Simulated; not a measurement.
Po⁵⁶⁺ (Z = 84, 28 electrons); electrons: [Ar] 3d8 4s2 (high spin). The calculation used the in-house radial solver at this level: scalar-relativistic Kohn-Sham, LDA (Slater exchange, Perdew-Wang correlation), spin-polarised, spherical densities, finite nucleus.

Wanted: the radial spin density.

The curve integrates to 2 unpaired electrons, held by 3d (+2). Its largest value, 14.6 electrons/bohr, lies near r = 0.12 bohr. Regions of the opposite sign are negligible.

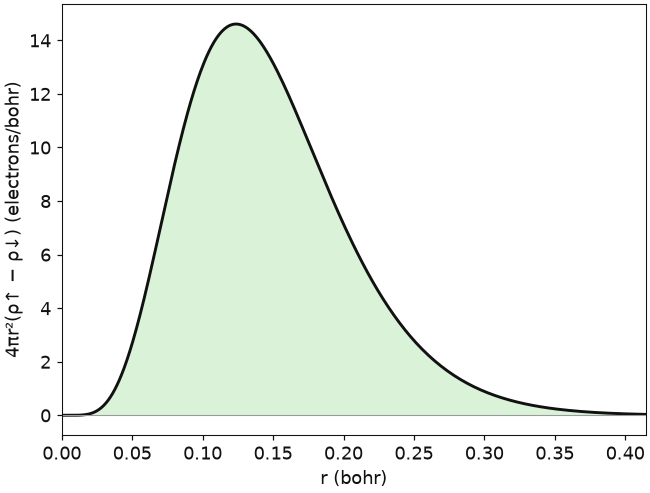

The run behind this needed 0.16 s of wall time on one thread (processor not recorded).
